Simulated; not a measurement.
**Single-point calculation of CmP**

System: CmP (4 atoms in the cell).
Method: DFT, PBEsol, plane waves, PAW, spin-polarised.

The structure was built on a prototype by a generator; it need not be a known phase. Figures and captions count atoms from 1; the log counts them from 0 in places.

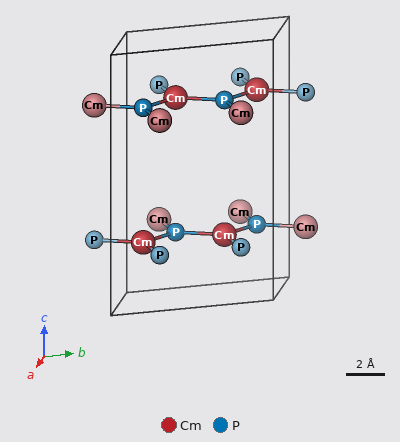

Fig. 1: The input geometry (ball-and-stick view of the 1 × 2 repeat of the cell, with the vacuum cut short, seen slightly off an axis; neighbours outside the cell are drawn fainter).

**Key numbers**

```json
{"quantity": "outcome", "value": "converged"}
{"quantity": "space group (tolerance 0.01 Å)", "value": "P6₃/mmc (194)"}
{"quantity": "electrons treated", "value": "46"}
{"quantity": "free energy", "value": "−33467.7557 eV"}
{"quantity": "Fermi energy", "value": "2.048 eV"}
{"quantity": "net moment of the cell", "value": "14.00 μB"}
{"quantity": "integrated absolute moment", "value": "14.12 μB"}
{"quantity": "pressure", "value": "−0.02 GPa"}
{"quantity": "largest force (length of the vector)", "value": "under 0.001 eV/Å"}
{"quantity": "hardware", "value": "4 threads of an Arm (aarch64) CPU, shared host"}
{"quantity": "wall time", "value": "8.3 s (CPU time 30 s)"}
{"quantity": "peak memory", "value": "0.79 GiB"}
```

**Notes**

Settings chosen away from the usual ones: scf.occupations.method = "cold", scf.occupations.width = 0.001. The electronic state found may not be the lowest one. Warnings of the run: the state was not tested for a lower one. Spin–orbit coupling is left out, which matters for Cm.

**Input**
```yaml
crystal:
  lattice:
    - [4.6054487517, -2.886754507841e-11, 0.0]
    - [-2.302724375825, 3.988435614814, 0.0]
    - [0.0, 0.0, 14.9564575228]
  atoms:
    - { symbol: Cm, position: [0.3333333333333, 0.6666666666667, 0.25], spin: 7.0 }
    - { symbol: Cm, position: [0.6666666666667, 0.3333333333333, 0.75], spin: 7.0 }
    - { symbol: P, position: [0.3333333333333, 0.6666666666667, 0.75] }
    - { symbol: P, position: [0.6666666666667, 0.3333333333333, 0.25] }
basis:
  ecutwfc: 420
  ecutrho_ratio: 4
kpoints:
  mp_grid: { grid: [8, 8, 2] }
hamiltonian:
  xc: pbesol
scf:
  occupations: { method: cold, width: 0.001 }
output:
  forces: true
  stress: true
magnetization:
  spin_polarized: true
```

Command:
```bash
dft run input.yaml --threads 4 --pin off --max-ram 4096MiB --backend cpu --events-out ev --progress --plain --runs-dir out
```

**What the program printed**
```
Engine: dft, aarch64-unknown-linux-gnu
Pseudopotentials: kind: paw
Pseudopotential: Cm, paw, valence charge 18, recommended cutoff 420 eV (normal), Cm.paw
Pseudopotential: P, paw, valence charge 5, recommended cutoff 420 eV (normal), P.paw
Functional definition: PBEsol
  exchange = pbesol_x
  correlation = pbesol_c
Crystal: 4 atoms, lattice volume = 274.728 Å³
Basis set: ecut = 420 eV, 5395 PW (Γ), exchange–correlation on 64×64×200 points (8 copies of the dense FFT grid, shifted against one another)
Bands: 36, of which v1, the nominal top of the filled ones, is band 23 counted from 1 (22 counted from 0)
Symmetry: 24 space group operations
Space group: P63/mmc (ITA 194), of the structure as read, at distance tolerance 6.5e-5 Å
Magnetic group: BNS 194.263 (UNI 1493), of the structure as read, at distance tolerance 6.5e-5 Å
k-points: 20 of 128
Non-local potential: Cm, projectors of the file, l = 0: 3, l = 1: 2, l = 2: 2, l = 3: 3
Non-local potential: P, projectors of the file, l = 0: 2, l = 1: 2, l = 2: 2
PAW form: soft (Blöchl's): semilocal exchange-correlation on the pseudo side does not see the compensation charge
PAW frozen core: Cm, regenerated for the run's functional, and the local potential with it (the file was generated under x = pbe(κ = 0.804, μ = 0.2195149727645171), c = pbe(β = 0.06672455060314922))
PAW frozen core: P, regenerated for the run's functional, and the local potential with it (the file was generated under x = pbe(κ = 0.804, μ = 0.2195149727645171), c = pbe(β = 0.06672455060314922))
PAW one-centre angular grid: Cm, 590 points (default); XC on 64 Gauss nodes
PAW one-centre angular grid: P, 110 points (default); XC on 64 Gauss nodes
Initial density: superposition of atomic densities (neutral atoms: chi_scale 0, normalization atom)
Starting moments: Σ|m| = 14 μB on 2 of 4 sites
Initial wavefunctions: pseudopotential atomic-orbital guess
Functional: x = pbesol(κ = 0.804, μ = 0.12345679012345678), c = pbesol(β = 0.046)
SCF iter   1: F=—  HF=-33471.107912 eV  |F-HF|=—  |Δ(HF+E_count)|=         —  Δρ=1.90e-2 (↑1.77e-2 ↓1.90e-2)  dr2=1.07e1  dr2_m=2.84e-2  M=14.000 μB ∫|m|=14.098 μB  β_m=0.30  ethr=3.10e-3  ⟨swp⟩=6.6  Hψ=6382  notcnv=0
Mixer restart at iter 1: flushing history
preconditioner: auto → Resta (q_TF=auto, 2.026 Å⁻¹)  ε∞=6.1  [insulator: Δε(μ)=1.890 eV  Ē_g=5.422 eV  σ=0.001 eV  W_gap=1.00  n_scr=50 (ndim 8)  ℏωp=12.3 eV  f_vac=0.380  D(μ)=0.00/eV (n_scr^D=0)  ε∞_Penn≈6.1]
spin=Collinear: Resta preconditioning applied to the charge; magnetization (m = ρ↑ − ρ↓) channel mixes plain (no charge-response kernel on spin).
SCF iter   2: F=—  HF=-33469.124639 eV  |F-HF|=—  |Δ(HF+E_count)|=    1.98e0  Δρ=1.22e-2 (↑1.17e-2 ↓1.22e-2)  dr2=4.72e0  dr2_m=1.47e-2  M=14.000 μB ∫|m|=14.116 μB  β_m=0.56  ethr=3.10e-3  ⟨swp⟩=2.0  Hψ=2737  notcnv=0  defer=143
SCF iter   3: F=—  HF=-33467.758882 eV  |F-HF|=—  |Δ(HF+E_count)|=    1.37e0  Δρ=4.07e-3 (↑3.80e-3 ↓4.07e-3)  dr2=4.07e-1  dr2_m=9.67e-3  M=14.000 μB ∫|m|=14.136 μB  β_m=0.75  ethr=3.10e-3  ⟨swp⟩=3.0  Hψ=2693  notcnv=0  defer=143
SCF iter   4: F=—  HF=-33467.733534 eV  |F-HF|=—  |Δ(HF+E_count)|=   2.53e-2  Δρ=1.64e-3 (↑1.57e-3 ↓1.64e-3)  dr2=1.09e-1  dr2_m=3.51e-4  M=14.000 μB ∫|m|=14.124 μB  β_m=0.78  ethr=8.86e-4  ⟨swp⟩=2.9  Hψ=2332  notcnv=0  defer=139
SCF iter   5: F=—  HF=-33467.730481 eV  |F-HF|=—  |Δ(HF+E_count)|=   3.05e-3  Δρ=1.02e-3 (↑1.02e-3 ↓5.78e-4)  dr2=2.30e-2  dr2_m=4.32e-4  M=14.000 μB ∫|m|=14.116 μB  β_m=0.89  ethr=2.37e-4  ⟨swp⟩=3.5  Hψ=2856  notcnv=0  defer=139
SCF iter   6: F=—  HF=-33467.742053 eV  |F-HF|=—  |Δ(HF+E_count)|=   1.16e-2  Δρ=3.72e-4 (↑3.69e-4 ↓3.72e-4)  dr2=3.97e-3  dr2_m=1.24e-4  M=14.000 μB ∫|m|=14.114 μB  β_m=0.94  ethr=4.99e-5  ⟨swp⟩=3.6  Hψ=2780  notcnv=0  defer=139
SCF iter   7: F=—  HF=-33467.753220 eV  |F-HF|=—  |Δ(HF+E_count)|=   1.12e-2  Δρ=1.89e-4 (↑1.39e-4 ↓1.89e-4)  dr2=4.54e-4  dr2_m=3.70e-5  M=14.000 μB ∫|m|=14.119 μB  β_m=0.97  ethr=8.63e-6  ⟨swp⟩=4.6  Hψ=2961  notcnv=0  defer=139
SCF iter   8: F=—  HF=-33467.755490 eV  |F-HF|=—  |Δ(HF+E_count)|=   2.27e-3  Δρ=6.45e-5 (↑6.45e-5 ↓4.55e-5)  dr2=3.92e-5  dr2_m=3.49e-7  M=14.000 μB ∫|m|=14.121 μB  β_m=0.99  ethr=9.86e-7  ⟨swp⟩=5.0  Hψ=3443  notcnv=0  defer=139
SCF iter   9: F=—  HF=-33467.755655 eV  |F-HF|=—  |Δ(HF+E_count)|=         —  Δρ=1.95e-5 (↑1.95e-5 ↓8.71e-6)  dr2=2.65e-6  dr2_m=2.17e-7  M=14.000 μB ∫|m|=14.121 μB  β_m=0.99  ethr=8.52e-8  ⟨swp⟩=3.9  Hψ=3212  notcnv=0  defer=139
Mixer restart at iter 9: flushing history
iteration 9: the input's own smearing fills from here on; a Gaussian of 0.001 eV has filled iterations ahead of it
SCF iter  10: F=—  HF=-33467.755675 eV  |F-HF|=—  |Δ(HF+E_count)|=   2.04e-5  S|Δr|=    0.00e0  Δρ=1.36e-5 (↑1.24e-5 ↓1.36e-5)  dr2=2.32e-6  dr2_m=1.30e-8  M=14.000 μB ∫|m|=14.121 μB  β_m=0.89  ethr=5.76e-9  ⟨swp⟩=3.0  Hψ=2968  notcnv=0  defer=139
SCF iter  11: F=—  HF=-33467.755677 eV  |F-HF|=—  |Δ(HF+E_count)|=   2.48e-6  S|Δr|=    0.00e0  Δρ=9.95e-6 (↑8.55e-6 ↓9.95e-6)  dr2=1.31e-6  dr2_m=7.89e-9  M=14.000 μB ∫|m|=14.122 μB  β_m=0.77  ethr=5.03e-9  ⟨swp⟩=2.0  Hψ=2506  notcnv=0  defer=139
SCF iter  12: F=—  HF=-33467.755679 eV  |F-HF|=—  |Δ(HF+E_count)|=   1.99e-6  S|Δr|=    0.00e0  Δρ=3.83e-6 (↑3.83e-6 ↓2.72e-6)  dr2=1.78e-7  dr2_m=1.74e-9  M=14.000 μB ∫|m|=14.121 μB  β_m=0.84  ethr=2.85e-9  ⟨swp⟩=2.1  Hψ=2184  notcnv=0  defer=139
SCF iter  13: F=-33467.755680 eV  HF=-33467.755680 eV  |F-HF|=1.84e-8  |Δ(HF+E_count)|=   6.17e-7  S|Δr|=    0.00e0  Δρ=6.29e-7 (↑5.10e-7 ↓6.29e-7)  dr2=8.10e-9  dr2_m=3.69e-11  M=14.000 μB ∫|m|=14.121 μB  ethr=2.17e-10  ⟨swp⟩=5.0  Hψ=3990  notcnv=0
SCF 1 converged in 13 iterations: F = -33467.755680 eV  dr2 = 8.10e-9
  greatest PAW one-centre occupation: 0.994 electrons in one spin orbital (limit 2), on the Cm atom at site 1 (counted from 0), in its partial waves of l = 0
```

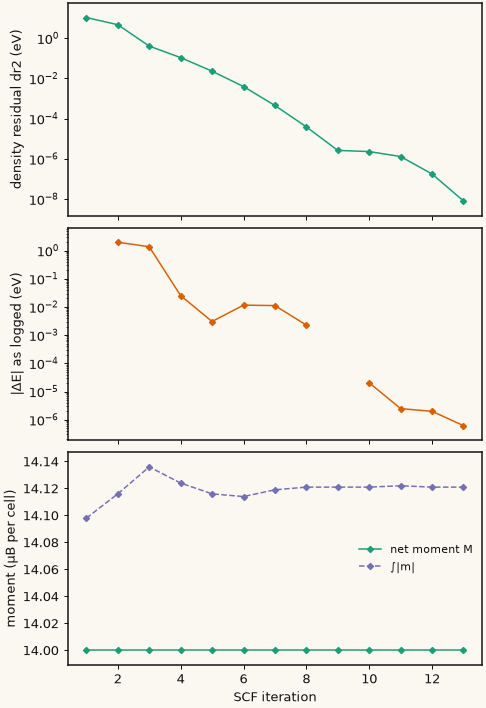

Fig. 2: Convergence of the self-consistent field: density residual dr2, size of the energy change and magnetic moment against the SCF iteration. The residual falls at every step. The net moment stays at 14.0 μB per cell.

```
this state was not tested for a lower state beside it, because cold or Methfessel-Paxton smearing, or corrected tetrahedra, fill the levels in a way that the test cannot read (fill_not_monotonic; see scf.lower_state_search)
SCF converged after 13 iterations
Magnetization: 14.0000 μB (30.0000 up, 16.0000 down)
Absolute magnetization: 14.1220 μB (∫|ρ↑−ρ↓|, with the PAW one-centre terms)
Spin contamination: 0.0347 ħ² per cell (⟨S²⟩ above its minimum at these occupations)
Per-site moments (μB) at R_I (Å): [(6.492069746095575, 1.0968197940698736), (6.492069746095575, 1.0968197940698736), (-0.016001964570976395, 1.0968197940698736), (-0.016001964570975188, 1.0968197940698736)]
Free energy (F): -33467.755680 eV
Harris-Foulkes:  -33467.755680 eV  (|F-HF|=1.84e-8)
Internal energy: -33467.755680 eV  (E = F + TS)
E sigma→0 (E₀):  -33467.755680 eV
Fermi energy:    2.048144 eV
Step filling:    the computed levels leave a gap of 0.7839 eV = 783.9 smearing widths at the electron count; against every level under it full and every level over it empty, smearing changes F+E_penalty+E_count by +0.00e0 meV and its σ→0 estimate by +0.00e0 meV
--- Per-component energies (eV) ---
  E_band       = -447.406153
  E_kinetic    = 851.610158
  E_local      = -8045.249679  (includes V_loc(G=0)·N_el)
  E_nonlocal   = 1647.000596
  E_hartree    = 3290.777383
  E_xc         = -466.898188
  E_vxc        = -498.418382  (∫ρ·V_xc dr)
  E_paw        = -28527.522043  (= ΣΔE_a)
  E_vpaw       = -983.906559  (= ΣTr[D̂ρ^β])
  E_aug_tail   = 0.000009  (compensation charges beyond the density's cutoff)
  E_ewald      = -2218.069387
  E_core_change = 0.595469  (= ΣΔE_core)
  E_smearing   = -0.000000  (= −TS)
  E_closure    = -0.000000  (closes the sum)
  Σ components = -33467.755680   (vs F -33467.755680, Δ=0.00e0)
--- Forces (eV/Å), atoms counted from 1 ---
  atom   1  Cm    -0.00000000    -0.00000000     0.00000000
  atom   2  Cm     0.00000000     0.00000000     0.00000000
  atom   3  P     -0.00000000    -0.00000000     0.00000000
  atom   4  P      0.00000000     0.00000000     0.00000000
  max |Σ_I F_I| component: 1.85e-17 eV/Å
--- Stress (GPa, compression-positive) ---
       -0.008565       0.000000       0.000000
        0.000000      -0.008565       0.000000
        0.000000       0.000000      -0.041905
  P = ⅓ Tr σ = -0.0197 GPa (-0.197 kbar)
```

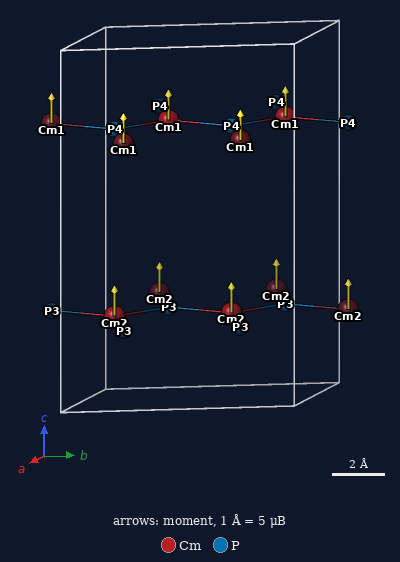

Fig. 3: Magnetic moments of the sites as yellow arrows (ball-and-stick view of the 1 × 2 repeat of the cell, with the vacuum cut short, seen slightly off an axis; neighbours outside the cell are drawn fainter; atoms are numbered from 1 in the order of the input); small moments hardly show. The run is collinear, so the axis drawn is arbitrary. Site moments: Cm1, Cm2 (6.49 μB). They are counted near the atoms and needn't add up to the moment of the cell.
